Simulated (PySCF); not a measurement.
Single-point calculation, with input and output: ThNHO

System: ThNHO (Th(O)(NH)).
Method: RKS PBE, Th Stuttgart RSC 1997 with ECP60, O def2-SVP, N def2-SVP, H def2-SVP; non-relativistic Hamiltonian with a scalar-relativistic core potential; density fitting (PySCF 2.14.0).

It belongs to a series of runs on one base structure; here: all atoms moved at random, sigma 0.1 A.

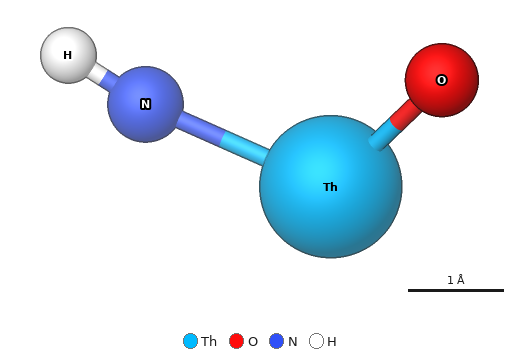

**Figure 1.** The structure (ball-and-stick view, seen at a tilt). Sticks mark near contacts. Bond lengths as drawn: H–N 0.96 Å, N–Th 2.14 Å and O–Th 1.86 Å.

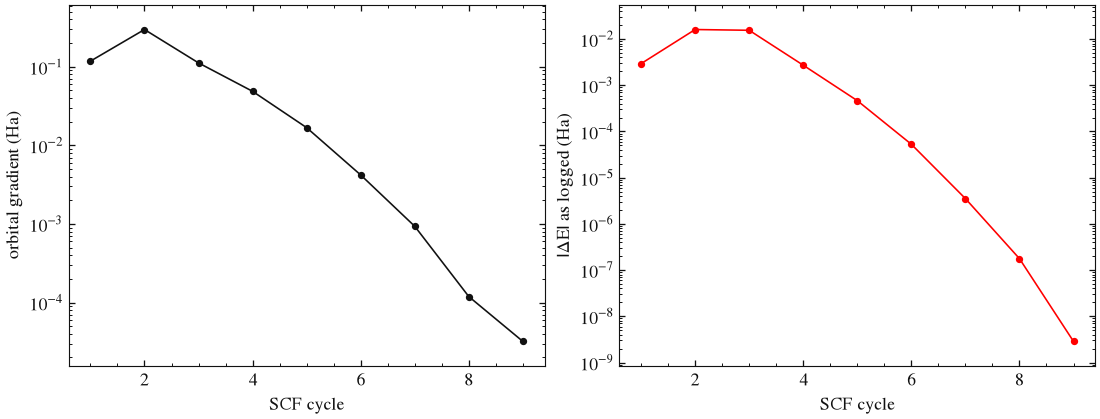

**Figure 2.** Convergence of the self-consistent field: orbital gradient and size of the energy change against the SCF cycle. The residual comes down, with one marked jump up, by a factor of about 2.5, at step 2.

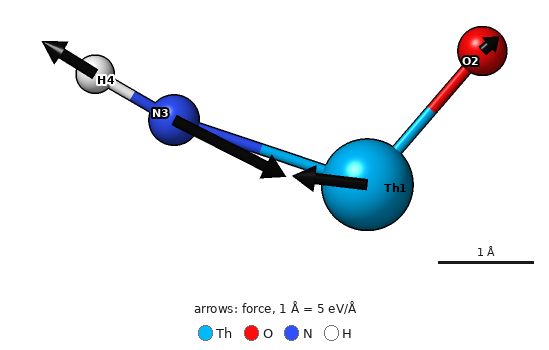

**Figure 3.** Forces on the atoms as black arrows (ball-and-stick view, seen on its broad side; atoms are numbered from 1 in the order of the input). The largest act on N3 (6.62 eV/Å); Th1 (4.01 eV/Å); H4 (3.33 eV/Å). The geometry is not a stationary point of this energy.

The input and output of the run follow.

## The input
```python
mol = gto.M(atom='''
Th     0.73532     0.00048     0.08416
O     -0.60678     0.05279     1.37110
N     -0.05389    -0.01063    -1.91002
H     -0.58554    -0.07128    -2.71050''',
    basis={'Th': 'Stuttgart RSC 1997', 'O': 'def2-SVP', 'N': 'def2-SVP', 'H': 'def2-SVP'},
    ecp={'Th': 'Stuttgart RSC 1997'},
    charge=0, spin=0)
mf = dft.RKS(mol, xc='PBE')
mf.grids.atom_grid = (50, 194)  # f atoms: at least (60, 302), unpruned
mf = mf.density_fit()  # Th AutoAux, O def2-universal-JKFIT, N def2-universal-JKFIT, H def2-universal-JKFIT
mf.conv_tol = 1e-08; mf.max_cycle = 55
mf.kernel(dm0)
```

The script is an equivalent of the set-up of the self-consistent field. The run itself was carried out by a driver, which started from the orbitals of the step before it where there was one and computed the further properties.

Run as:
```bash
OMP_NUM_THREADS=2 python <driver script>
```

## Output
```
init E= -538.052295044425
  HOMO = -0.163674995144804  LUMO = -0.107975534703179  gap/eV = 1.51566
cycle= 1 E= -538.055232645464  delta_E= -0.00294  |g|= 0.118  |ddm|= 0.547
  HOMO = -0.139478766171407  LUMO = -0.106832168074696  gap/eV = 0.88836
cycle= 2 E= -538.039179132569  delta_E= 0.0161  |g|= 0.298  |ddm|= 0.412
  HOMO = -0.16084588355437  LUMO = -0.10614566527234  gap/eV = 1.48847
cycle= 3 E= -538.054660363904  delta_E= -0.0155  |g|= 0.112  |ddm|= 0.32
  HOMO = -0.15443637447254  LUMO = -0.107562639106504  gap/eV = 1.27550
cycle= 4 E= -538.057384270928  delta_E= -0.00272  |g|= 0.0487  |ddm|= 0.122
  HOMO = -0.155365992920867  LUMO = -0.106709386504374  gap/eV = 1.32401
cycle= 5 E= -538.057849085445  delta_E= -0.000465  |g|= 0.0168  |ddm|= 0.0608
  HOMO = -0.155366273811949  LUMO = -0.106781139348648  gap/eV = 1.32207
cycle= 6 E= -538.057901966684  delta_E= -5.29e-05  |g|= 0.0042  |ddm|= 0.0172
  HOMO = -0.155654907333716  LUMO = -0.106822539922479  gap/eV = 1.32880
cycle= 7 E= -538.057905500988  delta_E= -3.53e-06  |g|= 0.000933  |ddm|= 0.0142
  HOMO = -0.155642991574309  LUMO = -0.106789994066805  gap/eV = 1.32936
cycle= 8 E= -538.05790567771  delta_E= -1.77e-07  |g|= 0.000119  |ddm|= 0.00147
  HOMO = -0.15563713450887  LUMO = -0.106792730400787  gap/eV = 1.32912
cycle= 9 E= -538.05790568057  delta_E= -2.86e-09  |g|= 3.2e-05  |ddm|= 0.000586
  HOMO = -0.155646674556602  LUMO = -0.106792995961378  gap/eV = 1.32938
Extra cycle  E= -538.057905677695  delta_E= 2.88e-09  |g|= 0.000115  |ddm|= 0.000152
converged SCF energy = -538.057905677695
```

## Summary

| quantity | value |
| --- | --- |
| outcome | converged |
| total energy | −538.057906 hartree |
| HOMO | −4.24 eV |
| LUMO | −2.91 eV |
| largest force (length of the vector) | 6.623 eV/Å |
| dipole moment | 6.03 D |
| hardware | 2 threads of Arm Neoverse N1, 24 GiB of memory available, shared host |
| wall time | 10 s (CPU time 20 s) |
| peak memory | 2.3 GiB |
